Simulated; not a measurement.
## Geometry relaxation of CClNSi

System: CClNSi.
Method: PBE0/def2-SVP, RKS.

Figures and captions count atoms from 1; the log counts them from 0 in places.

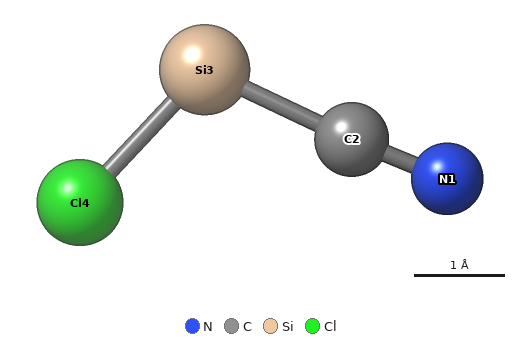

*The starting structure (ball-and-stick view, seen on its broad side; atoms are numbered from 1 in the order of the input).*

Bond lengths as drawn: Cl–Si 2.03 Å, C–N 1.15 Å and C–Si 1.84 Å.

The input
```yaml
crystal:
  periodic: [false, false, false]
  atoms:
    - {symbol: "N", position_ang: [1.201600, -1.321300, 1.493500]}
    - {symbol: C, position_ang: [0.679800, -0.711000, 0.665600]}
    - {symbol: Si, position_ang: [-0.019800, 0.182100, -0.779800]}
    - {symbol: Cl, position_ang: [-1.952900, -0.397300, -0.997900]}
basis:
  gaussian:
    orbitals: def2-SVP
hamiltonian:
  xc: pbe0
relax: {}
```

Command:
```bash
dft run in.yaml --threads 1 --pin off --max-ram 3480MiB --events-out events.jsonl --progress --plain --runs-dir runs
```

Log
```
The last accepted step is kept in runs//last_step.txt (removed where the run ends without a failure and the disk answers)
Functional definition: PBE0
  name "PBE0"
  parameter a = 0.25
  parameter kappa = 0.804
  parameter beta = 0.06672455060314922
  exchange = (1 - a)*pbe_x(kappa = kappa, mu = beta*pi^2/3) + a*exact_x
  correlation = pbe_c(beta = beta)
669 factors; integrals over basis functions are off by at most 1.8e-4 eV
mean field evaluation 1: about -22904.1382 eV, gradient 3.6e1 eV
mean field evaluation 2: about -22893.3352 eV, gradient 7.2e1 eV
mean field evaluation 4: about -22907.5412 eV, gradient 5.5e0 eV
mean field evaluation 8: about -22907.6366 eV, gradient 7.9e-2 eV
mean field evaluation 16: about -22907.6366 eV, gradient 8.5e-6 eV
mean field -22907.63658432 eV, -841.8401171198 hartree, gradient 8.5e-6 eV, S^2 0.000000; 0 other end points of the search recorded, 0 dependent functions left out
the calculation of the forces begins
reference -22907.63660251 eV, -841.8401177885 hartree; 22, 22 occupied and 42, 42 virtual orbitals, 669 factors
relax step   1: F+E_penalty+E_count = -22907.63658432 eV  Δ(F+E_penalty+E_count) = +0.000e0 eV  max|allowed force component| = 1.502e0 eV/Å  Δτ_max = 0.0000 Å  (27 SCF iters, accepted)
these checks for a lower state are left out or cut short: starts, cluster_reference, orbital_swaps, neighbouring_geometries, increment
669 factors; integrals over basis functions are off by at most 2.5e-4 eV
mean field -22907.80603478 eV, -841.8463443094 hartree, gradient 2.3e-5 eV, S^2 0.000000; 0 other end points of the search recorded, 0 dependent functions left out
the calculation of the forces begins
reference -22907.80605299 eV, -841.8463449789 hartree; 22, 22 occupied and 42, 42 virtual orbitals, 669 factors
relax step   2: F+E_penalty+E_count = -22907.80603478 eV  Δ(F+E_penalty+E_count) = -1.695e-1 eV  max|allowed force component| = 5.336e-1 eV/Å  Δτ_max = 0.1969 Å  (30 SCF iters, accepted)
these checks for a lower state are left out or cut short: starts, cluster_reference, orbital_swaps, neighbouring_geometries, increment
669 factors; integrals over basis functions are off by at most 2.4e-4 eV
mean field -22907.82330055 eV, -841.8469788149 hartree, gradient 2.0e-5 eV, S^2 0.000000; 0 other end points of the search recorded, 0 dependent functions left out
the calculation of the forces begins
reference -22907.82331876 eV, -841.8469794839 hartree; 22, 22 occupied and 42, 42 virtual orbitals, 669 factors
relax step   3: F+E_penalty+E_count = -22907.82330055 eV  Δ(F+E_penalty+E_count) = -1.727e-2 eV  max|allowed force component| = 1.923e-1 eV/Å  Δτ_max = 0.0567 Å  (31 SCF iters, accepted)
these checks for a lower state are left out or cut short: starts, cluster_reference, orbital_swaps, neighbouring_geometries, increment
669 factors; integrals over basis functions are off by at most 2.5e-4 eV
mean field evaluation 32: about -22907.7978 eV, gradient 3.4e-3 eV
mean field -22907.82539037 eV, -841.8470556143 hartree, gradient 2.1e-5 eV, S^2 0.000000; 0 other end points of the search recorded, 0 dependent functions left out
the calculation of the forces begins
reference -22907.82540856 eV, -841.8470562829 hartree; 22, 22 occupied and 42, 42 virtual orbitals, 669 factors
relax step   4: F+E_penalty+E_count = -22907.82539037 eV  Δ(F+E_penalty+E_count) = -2.090e-3 eV  max|allowed force component| = 8.340e-2 eV/Å  Δτ_max = 0.0081 Å  (32 SCF iters, accepted)
these checks for a lower state are left out or cut short: starts, cluster_reference, orbital_swaps, neighbouring_geometries, increment
669 factors; integrals over basis functions are off by at most 2.7e-4 eV
mean field -22907.82617736 eV, -841.8470845357 hartree, gradient 1.3e-5 eV, S^2 0.000000; 0 other end points of the search recorded, 0 dependent functions left out
the calculation of the forces begins
reference -22907.82619549 eV, -841.8470852020 hartree; 22, 22 occupied and 42, 42 virtual orbitals, 669 factors
relax step   5: F+E_penalty+E_count = -22907.82617736 eV  Δ(F+E_penalty+E_count) = -7.870e-4 eV  max|allowed force component| = 1.538e-1 eV/Å  Δτ_max = 0.0397 Å  (31 SCF iters, accepted)
these checks for a lower state are left out or cut short: starts, cluster_reference, orbital_swaps, neighbouring_geometries, increment
669 factors; integrals over basis functions are off by at most 2.6e-4 eV
mean field -22907.82721732 eV, -841.8471227536 hartree, gradient 2.2e-5 eV, S^2 0.000000; 0 other end points of the search recorded, 0 dependent functions left out
the calculation of the forces begins
reference -22907.82723550 eV, -841.8471234216 hartree; 22, 22 occupied and 42, 42 virtual orbitals, 669 factors
relax step   6: F+E_penalty+E_count = -22907.82721732 eV  Δ(F+E_penalty+E_count) = -1.040e-3 eV  max|allowed force component| = 2.750e-2 eV/Å  Δτ_max = 0.0199 Å  (30 SCF iters, accepted)
these checks for a lower state are left out or cut short: starts, cluster_reference, orbital_swaps, neighbouring_geometries, increment
669 factors; integrals over basis functions are off by at most 2.6e-4 eV
mean field -22907.82722954 eV, -841.8471232026 hartree, gradient 7.2e-5 eV, S^2 0.000000; 0 other end points of the search recorded, 0 dependent functions left out
the calculation of the forces begins
reference -22907.82724772 eV, -841.8471238706 hartree; 22, 22 occupied and 42, 42 virtual orbitals, 669 factors
relax step   7: F+E_penalty+E_count = -22907.82722954 eV  Δ(F+E_penalty+E_count) = -1.222e-5 eV  max|allowed force component| = 2.381e-3 eV/Å  Δτ_max = 0.0014 Å  (21 SCF iters, accepted)
669 factors; integrals over basis functions are off by at most 2.6e-4 eV
mean field evaluation 64: about -22907.8270 eV, gradient 3.3e-1 eV
```

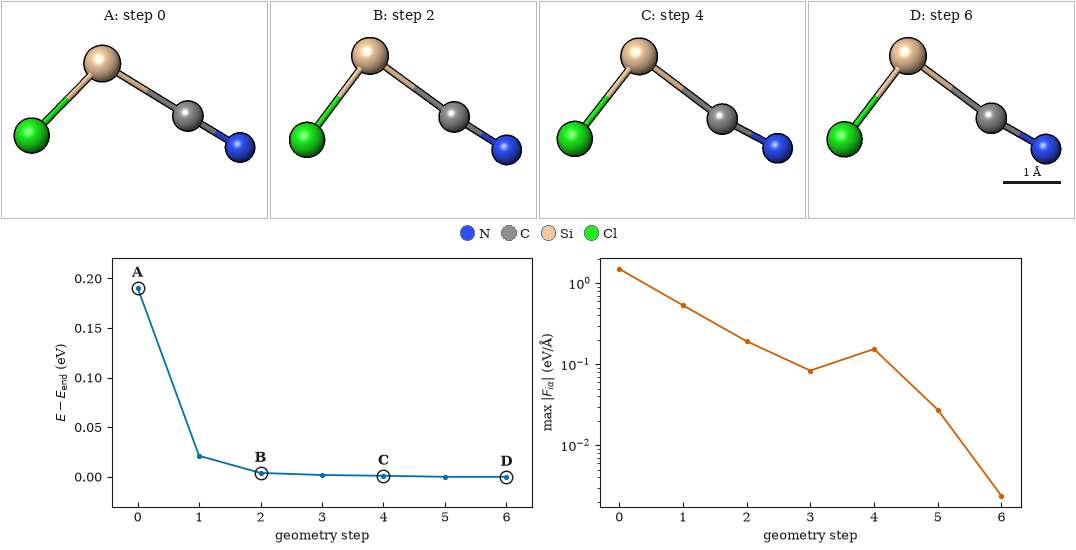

*Frames of the relaxation (ball-and-stick view, seen at a tilt) above the curves, on which the letters mark them (the first geometry is step 0 here and step 1 in the log).*

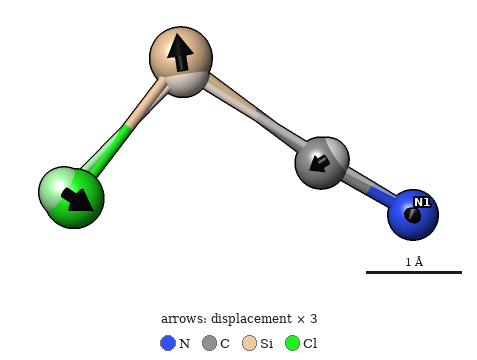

*Start (faint) and end (solid) with the displacements as black arrows, magnified 3 times (ball-and-stick view, seen at a tilt). The two geometries are laid on each other by the best rigid fit.*

The energy falls by 0.191 eV in 6 geometry steps. The largest force component goes from 1.5 to 0.0024 eV/Å. Si3 moves most after the best rigid fit: 0.14 Å. By element the largest moves are Si 0.14 Å, Cl 0.13 Å, C 0.07 Å, N 0.06 Å. Among the contacts that change: C2–Si3 1.837 → 1.899 Å, Si3–Cl4 2.030 → 2.080 Å, N1–C2 1.153 → 1.164 Å. Among the angles that change: C2–Si3–Cl4 108.0° → 96.7°. (Atoms are counted from 1 in the order of the input.)

```
mean field -22907.82722954 eV, -841.8471232026 hartree, gradient 7.2e-5 eV, S^2 0.000000; 1 other end points of the search recorded, 0 dependent functions left out
the calculation of the forces begins
reference -22907.82724772 eV, -841.8471238706 hartree; 22, 22 occupied and 42, 42 virtual orbitals, 669 factors
Total energy: -22907.82724772 eV, -841.8471238706 hartree
Atom 0 at     1.141183    -1.317606     1.506585 Å, force     0.000052     0.000354    -0.000246 eV/Å
Atom 1 at     0.635476    -0.754152     0.623011 Å, force    -0.002381    -0.000092    -0.001221 eV/Å
Atom 2 at     0.037208     0.283822    -0.850049 Å, force     0.000062    -0.000068     0.000178 eV/Å
Atom 3 at    -1.905167    -0.459564    -0.898147 Å, force     0.002267    -0.000194     0.001289 eV/Å
Dipole moment:    -0.109405     0.318373    -0.417281 e Å
```

Trajectory as extended XYZ (Å, eV, eV/Å), 7 frames, from step=1 to step=7
```
4
Properties=species:S:1:pos:R:3:forces:R:3 step=1 energy=-22907.63658
N     1.2016   -1.3213    1.4935    0.7836  -0.5511   0.9412
C     0.6798   -0.7110    0.6656   -1.0170  -0.3783   0.0527
Si   -0.0198    0.1821   -0.7798    0.9909   1.5020  -1.3610
Cl   -1.9529   -0.3973   -0.9979   -0.7575  -0.5726   0.3672
4
Properties=species:S:1:pos:R:3:forces:R:3 step=2 energy=-22907.80604
N     1.0953   -1.3426    1.4741   -0.1309   0.1834  -0.1617
C     0.6150   -0.7074    0.6224    0.4133  -0.2988   0.3849
Si    0.0743    0.2991   -0.8689   -0.5336  -0.1033  -0.0836
Cl   -1.8759   -0.4965   -0.8462    0.2512   0.2187  -0.1396
4
Properties=species:S:1:pos:R:3:forces:R:3 step=3 energy=-22907.82330
N     1.1300   -1.3382    1.4884   -0.0090   0.0778  -0.0127
C     0.6332   -0.7178    0.6380    0.0457  -0.1923   0.1219
Si    0.0475    0.2783   -0.8562   -0.1572   0.0670  -0.1166
Cl   -1.9021   -0.4698   -0.8888    0.1205   0.0475   0.0074
4
Properties=species:S:1:pos:R:3:forces:R:3 step=4 energy=-22907.82539
N     1.1360   -1.3352    1.4930    0.0060   0.0416   0.0211
C     0.6332   -0.7257    0.6389   -0.0059  -0.0834  -0.0113
Si    0.0408    0.2787   -0.8576    0.0034   0.0431  -0.0155
Cl   -1.9012   -0.4653   -0.8930   -0.0035  -0.0014   0.0057
4
Properties=species:S:1:pos:R:3:forces:R:3 step=5 energy=-22907.82618
N     1.1614   -1.3115    1.5076   -0.1291   0.0850  -0.1538
C     0.6239   -0.7634    0.6306    0.1322  -0.0547   0.1184
Si    0.0361    0.2789   -0.8458   -0.0376  -0.0410   0.0316
Cl   -1.9126   -0.4515   -0.9110    0.0346   0.0108   0.0039
4
Properties=species:S:1:pos:R:3:forces:R:3 step=6 energy=-22907.82722
N     1.1423   -1.3173    1.5067    0.0120  -0.0137   0.0217
C     0.6354   -0.7546    0.6237   -0.0187   0.0159  -0.0275
Si    0.0367    0.2833   -0.8497    0.0081   0.0014   0.0024
Cl   -1.9057   -0.4589   -0.8992   -0.0015  -0.0035   0.0034
4
Properties=species:S:1:pos:R:3:forces:R:3 step=7 energy=-22907.82723
N     1.1412   -1.3176    1.5066    0.0001   0.0004  -0.0002
C     0.6355   -0.7542    0.6230   -0.0024  -0.0001  -0.0012
Si    0.0372    0.2838   -0.8500    0.0001  -0.0001   0.0002
Cl   -1.9052   -0.4596   -0.8981    0.0023  -0.0002   0.0013
```

Key numbers

| quantity | value |
| --- | --- |
| outcome | converged |
| total energy | −841.847124 hartree |
| basis functions | 64 |
| largest force | 0.003 eV/Å |
| SCF solution under orbital rotations | stable |
| dipole moment | 2.58 D |
| hardware | 1 thread of Arm Neoverse V2, 24 GiB of memory available, shared host |
| wall time | 16 s |
| peak memory | 0.12 GiB |
